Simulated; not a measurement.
# Run report: BH$_{2}$, geometry relaxation

System: BH$_{2}$, multiplicity 2.
Method: r2SCAN/def2-SVP, UKS.

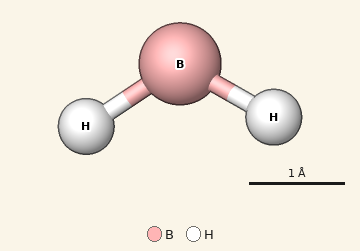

The starting structure (ball-and-stick view, seen at a tilt). Bond lengths as drawn: B–H 1.19 to 1.20 Å.

Input file:
```yaml
crystal:
  periodic: [false, false, false]
  atoms:
    - {symbol: B, position_ang: [-0.043200, -1.189000, 0.204300]}
    - {symbol: H, position_ang: [-1.126000, -1.690600, 0.290100]}
    - {symbol: H, position_ang: [0.906400, -1.902500, 0.335400]}
basis:
  gaussian: {orbitals: def2-SVP}
hamiltonian: {xc: r2scan}
magnetization: {spin_polarized: true, initial_magnetization: 1}
relax: {}
```

Run on 1 thread of Arm Neoverse V2, 112 GiB of memory available, shared host.

Command:
```bash
dft run molecule.yaml --threads 1 --pin off --max-ram 3480MiB --events-out events.jsonl --progress --plain --runs-dir runs
```

Log:
```
The last accepted step is kept in runs//last_step.txt (removed where the run ends without a failure and the disk answers)
Functional definition: r2SCAN
  name "r2SCAN"
  parameter k0 = 0.174
  parameter k1 = 0.065
  parameter a1 = 4.9479
  exchange = r2scan_x(k0 = k0, k1 = k1, a1 = a1)
  correlation = r2scan_c
270 factors; their error is unknown
mean field evaluation 1: about -703.9380 eV, gradient 7.0e0 eV
mean field evaluation 2: about -704.2871 eV, gradient 2.9e0 eV
mean field evaluation 4: about -704.3567 eV, gradient 1.3e-1 eV
mean field evaluation 8: about -704.3479 eV, gradient 8.5e-3 eV
mean field -704.34788063 eV, -25.8843071891 hartree, gradient 2.6e-5 eV, S^2 0.752041; 0 other end points of the search recorded, 0 dependent functions left out
the calculation of the forces begins
reference -704.34788933 eV, -25.8843075086 hartree; 4, 3 occupied and 20, 21 virtual orbitals, 270 factors
relax step   1: F+E_penalty+E_count = -704.34788063 eV  Δ(F+E_penalty+E_count) = +0.000e0 eV  max|allowed force component| = 5.303e-1 eV/Å  Δτ_max = 0.0000 Å  (26 SCF iters, accepted)
these checks for a lower state are left out or cut short: starts, cluster_reference, orbital_swaps, neighbouring_geometries, increment
270 factors; their error is unknown
mean field evaluation 16: about -704.4082 eV, gradient 1.7e-2 eV
mean field -704.39928531 eV, -25.8861962763 hartree, gradient 1.5e-5 eV, S^2 0.752335; 0 other end points of the search recorded, 0 dependent functions left out
the calculation of the forces begins
reference -704.39929400 eV, -25.8861965955 hartree; 4, 3 occupied and 20, 21 virtual orbitals, 270 factors
relax step   2: F+E_penalty+E_count = -704.39928531 eV  Δ(F+E_penalty+E_count) = -5.140e-2 eV  max|allowed force component| = 1.843e-1 eV/Å  Δτ_max = 0.0690 Å  (30 SCF iters, accepted)
these checks for a lower state are left out or cut short: starts, cluster_reference, orbital_swaps, neighbouring_geometries, increment
270 factors; their error is unknown
mean field -704.40048663 eV, -25.8862404240 hartree, gradient 5.4e-6 eV, S^2 0.752412; 0 other end points of the search recorded, 0 dependent functions left out
the calculation of the forces begins
reference -704.40049532 eV, -25.8862407434 hartree; 4, 3 occupied and 20, 21 virtual orbitals, 270 factors
relax step   3: F+E_penalty+E_count = -704.40048663 eV  Δ(F+E_penalty+E_count) = -1.201e-3 eV  max|allowed force component| = 7.469e-2 eV/Å  Δτ_max = 0.0125 Å  (32 SCF iters, accepted)
these checks for a lower state are left out or cut short: starts, cluster_reference, orbital_swaps, neighbouring_geometries, increment
270 factors; their error is unknown
mean field evaluation 32: about -704.4007 eV, gradient 1.0e-1 eV
mean field -704.40073549 eV, -25.8862495693 hartree, gradient 1.6e-5 eV, S^2 0.752415; 0 other end points of the search recorded, 0 dependent functions left out
the calculation of the forces begins
reference -704.40074418 eV, -25.8862498886 hartree; 4, 3 occupied and 20, 21 virtual orbitals, 270 factors
relax step   4: F+E_penalty+E_count = -704.40073549 eV  Δ(F+E_penalty+E_count) = -2.489e-4 eV  max|allowed force component| = 5.408e-3 eV/Å  Δτ_max = 0.0033 Å  (26 SCF iters, accepted)
```

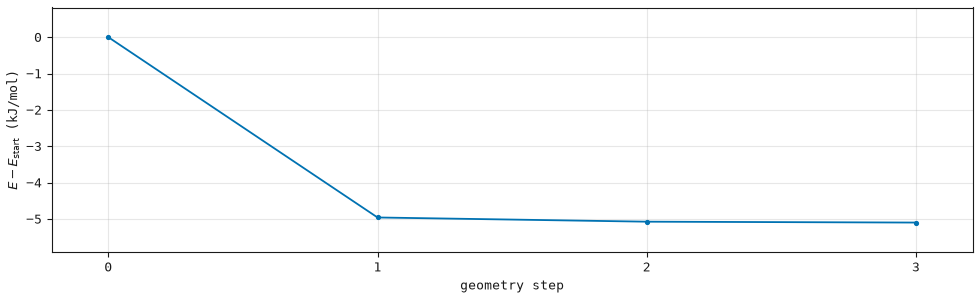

Progress of the relaxation, step by step (the first geometry is step 0 here and step 1 in the log).

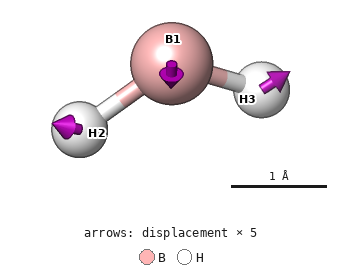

The starting structure with the displacements as pink arrows, magnified 5 times (ball-and-stick view, seen at a tilt). The two geometries are laid on each other by the best rigid fit. The energy falls by 5.10 kJ/mol in 3 geometry steps. The largest force component goes from 0.53 to 0.0054 eV/Å. The largest moves after the best rigid fit, 0.074 Å, are those of H2 and H3. Largest moves by element: H 0.074 Å, B 0.069 Å. Among the contacts that change: B1–H3 1.195 → 1.204 Å, B1–H2 1.196 → 1.204 Å. Among the angles that change: H2–B1–H3 117.5° → 129.0°. (Atoms are counted from 1 in the order of the input.)

```
270 factors; their error is unknown
mean field -704.40073549 eV, -25.8862495693 hartree, gradient 1.6e-5 eV, S^2 0.752415; 2 other end points of the search recorded, 0 dependent functions left out
the calculation of the forces begins
reference -704.40074418 eV, -25.8862498886 hartree; 4, 3 occupied and 20, 21 virtual orbitals, 270 factors
Total energy: -704.40074418 eV, -25.8862498886 hartree
Atom 0 at    -0.050982    -1.256087     0.216274 Å, force    -0.000033    -0.000158     0.000028 eV/Å
Atom 1 at    -1.186654    -1.650208     0.282653 Å, force     0.005408    -0.000480     0.000106 eV/Å
Atom 2 at     0.974837    -1.875805     0.330873 Å, force    -0.005375     0.000638    -0.000134 eV/Å
Dipole moment:    -0.010298    -0.095043     0.016966 e Å
```

Trajectory as extended XYZ (Å, eV, eV/Å), 4 frames, from step=1 to step=4:
```
3
Properties=species:S:1:pos:R:3:forces:R:3 step=1 energy=-704.34788
B    -0.0432   -1.1890    0.2043   -0.0752  -0.4064   0.0724
H    -1.1260   -1.6906    0.2901   -0.4550   0.2637  -0.0488
H     0.9064   -1.9025    0.3354    0.5303   0.1427  -0.0236
3
Properties=species:S:1:pos:R:3:forces:R:3 step=2 energy=-704.39928
B    -0.0496   -1.2445    0.2142   -0.0273  -0.1843   0.0329
H    -1.1851   -1.6562    0.2837    0.1044   0.0845  -0.0147
H     0.9720   -1.8813    0.3318   -0.0771   0.0998  -0.0181
3
Properties=species:S:1:pos:R:3:forces:R:3 step=3 energy=-704.40049
B    -0.0511   -1.2567    0.2164    0.0074   0.0608  -0.0109
H    -1.1833   -1.6502    0.2827   -0.0747  -0.0232   0.0039
H     0.9716   -1.8751    0.3307    0.0673  -0.0376   0.0070
3
Properties=species:S:1:pos:R:3:forces:R:3 step=4 energy=-704.40074
B    -0.0510   -1.2561    0.2163    0.0000  -0.0002   0.0000
H    -1.1867   -1.6502    0.2827    0.0054  -0.0005   0.0001
H     0.9748   -1.8758    0.3309   -0.0054   0.0006  -0.0001
```

Summary:

| quantity | value |
| --- | --- |
| outcome | converged |
| total energy | −25.886250 hartree |
| basis functions | 24 |
| largest force | 0.005 eV/Å |
| ⟨S²⟩ | 0.752 |
| SCF solution under orbital rotations | stable |
| dipole moment | 0.47 D |
| wall time | 3 s |
| peak memory | 0.095 GiB |
